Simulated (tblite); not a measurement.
**C4H6N2Si: geometry relaxation**

The run: geometry relaxation of C4H6N2Si, SMILES [SiH3]c1cccnn1. Method and program: GFN2-xTB geometry optimisation, gas phase (tblite 0.8.0).

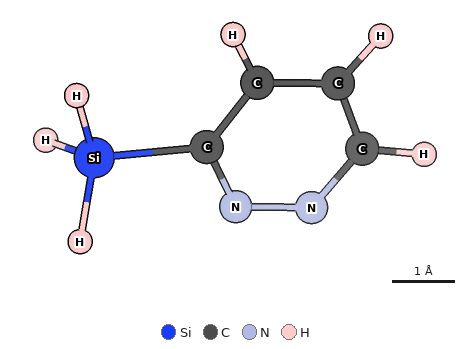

Fig. 1: The structure as given in the input (ball-and-stick view, seen at a tilt).

## Input file
```
{"job": {"xc": "GFN2-xTB", "basis": "xTB", "kind": "relax"}, "charge": 0, "multiplicity": 1}
Si    -2.327900    -0.356900    -0.172900
C     -0.439700    -0.226200    -0.087700
C      0.264900     0.912500     0.319300
C      1.642700     0.854100     0.321000
C      2.217500    -0.347400    -0.090700
N      1.498700    -1.387800    -0.465200
N      0.201300    -1.326300    -0.461100
H     -2.870900     0.848800     0.505600
H     -2.740900    -1.593300     0.526500
H     -2.725700    -0.362300    -1.601100
H     -0.266600     1.803600     0.621600
H      2.254100     1.691800     0.624300
H      3.289300    -0.486300    -0.123200
```

The first line tells a small driver script what to run in tblite; the rest is the geometry in Å.

Hardware: 1 CPU thread, shared host.

Launch command:
```bash
OMP_NUM_THREADS=1 python <driver script> task.json out
```

## The program's output
```
step      E/eV     max force
  0    -520.88132    0.384
  1    -520.88678    0.266
  2    -520.89166    0.164
  3    -520.89205    0.120
  4    -520.89252    0.041
  5    -520.89257    0.025
  6    -520.89263    0.013
  7    -520.89264    0.011
  8    -520.89264    0.006
  9    -520.89265    0.006
 10    -520.89265    0.007
 11    -520.89266    0.008
 12    -520.89266    0.007
 13    -520.89267    0.004
```

## Trajectory as extended XYZ (Å, eV, eV/Å), 12 frames, from step=0 to step=13
```
13
Properties=species:S:1:pos:R:3:forces:R:3 step=0 energy=-520.88132
Si   -2.3279   -0.3569   -0.1729   -0.2630  -0.0550  -0.0280
C    -0.4397   -0.2262   -0.0877   -0.0110  -0.0040  -0.0010
C     0.2649    0.9125    0.3193    0.0010   0.0000  -0.0020
C     1.6427    0.8541    0.3210    0.0000  -0.0010  -0.0010
C     2.2175   -0.3474   -0.0907   -0.0020  -0.0020  -0.0030
N     1.4987   -1.3878   -0.4652    0.0030   0.0050   0.0050
N     0.2013   -1.3263   -0.4611    0.0060   0.0030   0.0010
H    -2.8709    0.8488    0.5056    0.0990  -0.2630  -0.1480
H    -2.7409   -1.5933    0.5265    0.0910   0.3230  -0.1860
H    -2.7257   -0.3623   -1.6011    0.0850   0.0020   0.3650
H    -0.2666    1.8036    0.6216   -0.0030  -0.0030   0.0000
H     2.2541    1.6918    0.6243   -0.0040  -0.0040  -0.0020
H     3.2893   -0.4863   -0.1232   -0.0030  -0.0010   0.0000
13
Properties=species:S:1:pos:R:3:forces:R:3 step=1 energy=-520.88678
Si   -2.3316   -0.3576   -0.1733   -0.0960  -0.0150  -0.0100
C    -0.4399   -0.2263   -0.0877   -0.0560  -0.0090  -0.0040
C     0.2649    0.9125    0.3193   -0.0070  -0.0050  -0.0040
C     1.6428    0.8541    0.3210   -0.0020  -0.0030  -0.0020
C     2.2174   -0.3475   -0.0908    0.0010   0.0030  -0.0010
N     1.4987   -1.3877   -0.4651    0.0040   0.0010   0.0030
N     0.2014   -1.3263   -0.4610   -0.0070   0.0050   0.0020
H    -2.8695    0.8450    0.5034    0.0640  -0.1980  -0.1120
H    -2.7396   -1.5887    0.5239    0.0540   0.2250  -0.1320
H    -2.7245   -0.3623   -1.5958    0.0510   0.0000   0.2590
H    -0.2667    1.8035    0.6216   -0.0020  -0.0020   0.0000
H     2.2541    1.6917    0.6243   -0.0030  -0.0020  -0.0010
H     3.2893   -0.4864   -0.1232   -0.0020  -0.0010   0.0000
13
Properties=species:S:1:pos:R:3:forces:R:3 step=2 energy=-520.89166
Si   -2.3363   -0.3584   -0.1738    0.1570   0.0430   0.0190
C    -0.4422   -0.2267   -0.0879   -0.0030   0.0030  -0.0010
C     0.2646    0.9123    0.3191   -0.0320  -0.0280  -0.0110
C     1.6427    0.8539    0.3209   -0.0230  -0.0010  -0.0020
C     2.2175   -0.3473   -0.0908   -0.0010  -0.0040  -0.0020
N     1.4989   -1.3877   -0.4650   -0.0260   0.0120   0.0050
N     0.2011   -1.3260   -0.4610   -0.0210   0.0070   0.0030
H    -2.8666    0.8360    0.4984   -0.0120  -0.0370  -0.0210
H    -2.7371   -1.5784    0.5179   -0.0190   0.0120  -0.0120
H    -2.7221   -0.3623   -1.5840   -0.0170  -0.0020   0.0220
H    -0.2668    1.8034    0.6216   -0.0010  -0.0010   0.0010
H     2.2540    1.6916    0.6242   -0.0050  -0.0010  -0.0010
H     3.2892   -0.4864   -0.1232    0.0030   0.0000   0.0000
13
Properties=species:S:1:pos:R:3:forces:R:3 step=3 energy=-520.89205
Si   -2.3345   -0.3579   -0.1735    0.1170   0.0250   0.0120
C    -0.4423   -0.2266   -0.0879    0.0080  -0.0010  -0.0010
C     0.2641    0.9119    0.3190   -0.0130  -0.0020  -0.0020
C     1.6423    0.8539    0.3208   -0.0160  -0.0050  -0.0040
C     2.2175   -0.3474   -0.0908   -0.0080   0.0050   0.0010
N     1.4985   -1.3875   -0.4649   -0.0200   0.0040   0.0020
N     0.2008   -1.3259   -0.4609   -0.0120  -0.0020   0.0000
H    -2.8666    0.8351    0.4978   -0.0140  -0.0230  -0.0130
H    -2.7372   -1.5777    0.5174   -0.0150   0.0120  -0.0120
H    -2.7222   -0.3623   -1.5831   -0.0150  -0.0010   0.0180
H    -0.2668    1.8034    0.6216   -0.0020  -0.0060  -0.0010
H     2.2539    1.6916    0.6242   -0.0100  -0.0040  -0.0020
H     3.2892   -0.4864   -0.1232    0.0000  -0.0010   0.0000
13
Properties=species:S:1:pos:R:3:forces:R:3 step=4 energy=-520.89252
Si   -2.3292   -0.3567   -0.1730    0.0050  -0.0110  -0.0030
C    -0.4420   -0.2267   -0.0880    0.0390   0.0120   0.0050
C     0.2634    0.9117    0.3188    0.0130   0.0100   0.0030
C     1.6415    0.8537    0.3207    0.0060   0.0120   0.0030
C     2.2171   -0.3472   -0.0908   -0.0100  -0.0090  -0.0040
N     1.4975   -1.3872   -0.4647    0.0100  -0.0060  -0.0010
N     0.2001   -1.3260   -0.4609    0.0050  -0.0150  -0.0040
H    -2.8669    0.8328    0.4966   -0.0140   0.0050   0.0030
H    -2.7377   -1.5759    0.5161   -0.0060   0.0100  -0.0080
H    -2.7227   -0.3624   -1.5808   -0.0070   0.0010   0.0090
H    -0.2669    1.8031    0.6216   -0.0100   0.0010   0.0010
H     2.2534    1.6914    0.6241   -0.0160  -0.0080  -0.0040
H     3.2893   -0.4865   -0.1233   -0.0160   0.0010   0.0000
13
Properties=species:S:1:pos:R:3:forces:R:3 step=5 energy=-520.89257
Si   -2.3285   -0.3567   -0.1729    0.0000  -0.0060  -0.0010
C    -0.4414   -0.2265   -0.0879    0.0230  -0.0020   0.0000
C     0.2635    0.9117    0.3189    0.0170   0.0180   0.0060
C     1.6415    0.8538    0.3207    0.0050  -0.0030  -0.0020
C     2.2169   -0.3473   -0.0909   -0.0080   0.0020   0.0010
N     1.4975   -1.3873   -0.4647    0.0070  -0.0130  -0.0030
N     0.2001   -1.3262   -0.4609    0.0090  -0.0060  -0.0010
H    -2.8671    0.8326    0.4965   -0.0120   0.0040   0.0020
H    -2.7378   -1.5755    0.5158   -0.0050   0.0060  -0.0060
H    -2.7228   -0.3624   -1.5804   -0.0060   0.0010   0.0060
H    -0.2670    1.8031    0.6216   -0.0090   0.0000   0.0010
H     2.2531    1.6913    0.6240   -0.0070   0.0010   0.0000
H     3.2890   -0.4865   -0.1233   -0.0130   0.0000   0.0000
13
Properties=species:S:1:pos:R:3:forces:R:3 step=7 energy=-520.89264
Si   -2.3275   -0.3568   -0.1729   -0.0020   0.0060   0.0020
C    -0.4400   -0.2264   -0.0878   -0.0030  -0.0040  -0.0010
C     0.2641    0.9124    0.3191    0.0000  -0.0010  -0.0010
C     1.6417    0.8539    0.3206    0.0020  -0.0020  -0.0010
C     2.2165   -0.3475   -0.0910    0.0030   0.0000   0.0000
N     1.4979   -1.3880   -0.4648    0.0050  -0.0070  -0.0010
N     0.2006   -1.3266   -0.4610    0.0060   0.0020   0.0020
H    -2.8680    0.8324    0.4964   -0.0050  -0.0020  -0.0010
H    -2.7383   -1.5750    0.5153   -0.0040  -0.0010  -0.0020
H    -2.7233   -0.3623   -1.5797   -0.0040   0.0010   0.0010
H    -0.2676    1.8031    0.6217   -0.0040   0.0000   0.0010
H     2.2526    1.6913    0.6240    0.0070   0.0080   0.0020
H     3.2882   -0.4865   -0.1233    0.0010  -0.0010   0.0000
13
Properties=species:S:1:pos:R:3:forces:R:3 step=8 energy=-520.89264
Si   -2.3275   -0.3566   -0.1728   -0.0010   0.0030   0.0010
C    -0.4398   -0.2265   -0.0878   -0.0020  -0.0020  -0.0010
C     0.2642    0.9125    0.3191   -0.0020  -0.0030  -0.0010
C     1.6418    0.8539    0.3206    0.0010   0.0020   0.0000
C     2.2165   -0.3476   -0.0910    0.0030   0.0010   0.0000
N     1.4982   -1.3883   -0.4649    0.0020   0.0010   0.0010
N     0.2008   -1.3266   -0.4609    0.0010   0.0000   0.0010
H    -2.8683    0.8324    0.4964   -0.0050  -0.0010   0.0000
H    -2.7385   -1.5749    0.5151   -0.0040   0.0000  -0.0020
H    -2.7235   -0.3623   -1.5796   -0.0030   0.0010   0.0010
H    -0.2679    1.8031    0.6217   -0.0010  -0.0020   0.0000
H     2.2527    1.6916    0.6240    0.0050   0.0020   0.0000
H     3.2881   -0.4865   -0.1233    0.0060  -0.0010   0.0000
13
Properties=species:S:1:pos:R:3:forces:R:3 step=9 energy=-520.89265
Si   -2.3275   -0.3565   -0.1728   -0.0010   0.0000   0.0010
C    -0.4398   -0.2265   -0.0878    0.0000  -0.0010   0.0000
C     0.2642    0.9125    0.3191    0.0000  -0.0030  -0.0010
C     1.6419    0.8539    0.3206   -0.0010   0.0020   0.0000
C     2.2165   -0.3477   -0.0910    0.0040   0.0020   0.0010
N     1.4983   -1.3883   -0.4649    0.0000   0.0040   0.0020
N     0.2010   -1.3267   -0.4609   -0.0010  -0.0020   0.0000
H    -2.8685    0.8324    0.4963   -0.0050   0.0000   0.0010
H    -2.7387   -1.5749    0.5151   -0.0030   0.0010  -0.0020
H    -2.7236   -0.3623   -1.5796   -0.0030   0.0010   0.0010
H    -0.2680    1.8031    0.6217    0.0000  -0.0030  -0.0010
H     2.2528    1.6917    0.6241    0.0030  -0.0010  -0.0010
H     3.2882   -0.4865   -0.1233    0.0060  -0.0010   0.0000
13
Properties=species:S:1:pos:R:3:forces:R:3 step=10 energy=-520.89265
Si   -2.3275   -0.3564   -0.1727   -0.0010  -0.0030  -0.0010
C    -0.4397   -0.2267   -0.0879    0.0020   0.0000   0.0000
C     0.2642    0.9125    0.3190    0.0010  -0.0020  -0.0010
C     1.6420    0.8540    0.3205    0.0010   0.0020   0.0000
C     2.2167   -0.3476   -0.0910    0.0030   0.0040   0.0010
N     1.4985   -1.3884   -0.4648   -0.0010   0.0060   0.0030
N     0.2012   -1.3268   -0.4609   -0.0020  -0.0020   0.0000
H    -2.8689    0.8323    0.4963   -0.0040   0.0010   0.0010
H    -2.7390   -1.5749    0.5149   -0.0020   0.0010  -0.0020
H    -2.7239   -0.3622   -1.5794   -0.0020   0.0020   0.0010
H    -0.2681    1.8030    0.6217    0.0020  -0.0040  -0.0010
H     2.2531    1.6919    0.6240   -0.0010  -0.0050  -0.0030
H     3.2884   -0.4866   -0.1233    0.0050   0.0000   0.0000
13
Properties=species:S:1:pos:R:3:forces:R:3 step=11 energy=-520.89266
Si   -2.3276   -0.3562   -0.1726   -0.0010  -0.0040  -0.0020
C    -0.4397   -0.2268   -0.0879    0.0030   0.0010   0.0010
C     0.2643    0.9124    0.3190    0.0050  -0.0020   0.0000
C     1.6421    0.8541    0.3205   -0.0010   0.0000   0.0000
C     2.2169   -0.3476   -0.0910    0.0020   0.0030   0.0010
N     1.4987   -1.3884   -0.4647   -0.0010   0.0060   0.0030
N     0.2013   -1.3269   -0.4608   -0.0010  -0.0020   0.0000
H    -2.8694    0.8323    0.4964   -0.0030   0.0010   0.0010
H    -2.7394   -1.5748    0.5146   -0.0020   0.0010  -0.0010
H    -2.7243   -0.3621   -1.5793   -0.0020   0.0020   0.0010
H    -0.2683    1.8028    0.6216    0.0030  -0.0040  -0.0010
H     2.2533    1.6920    0.6240   -0.0040  -0.0060  -0.0030
H     3.2887   -0.4866   -0.1233    0.0010   0.0010   0.0000
13
Properties=species:S:1:pos:R:3:forces:R:3 step=13 energy=-520.89267
Si   -2.3277   -0.3561   -0.1726    0.0000  -0.0010  -0.0010
C    -0.4395   -0.2270   -0.0879    0.0000   0.0010   0.0010
C     0.2645    0.9122    0.3189    0.0020  -0.0010   0.0000
C     1.6423    0.8542    0.3204    0.0000  -0.0010  -0.0010
C     2.2174   -0.3473   -0.0909    0.0000   0.0000   0.0000
N     1.4990   -1.3881   -0.4644    0.0000   0.0000   0.0010
N     0.2016   -1.3271   -0.4606    0.0020   0.0010   0.0010
H    -2.8703    0.8322    0.4964    0.0010  -0.0010   0.0000
H    -2.7400   -1.5747    0.5143   -0.0010   0.0000   0.0000
H    -2.7248   -0.3618   -1.5790   -0.0010   0.0020   0.0000
H    -0.2684    1.8023    0.6215    0.0030  -0.0010  -0.0010
H     2.2535    1.6920    0.6238   -0.0030  -0.0010  -0.0020
H     3.2892   -0.4867   -0.1233   -0.0020   0.0030   0.0010
```

## Results in brief

| quantity | value |
| --- | --- |
| outcome | converged |
| total energy | −520.8927 eV |
| peak memory | 0.2 GiB |

Time and hardware: the GFN2-xTB geometry optimisation behind this (13 atoms in its input) took 0.07 s of wall time on one thread of Intel Xeon Platinum 8488C. The machine was shared, so the time is rough.
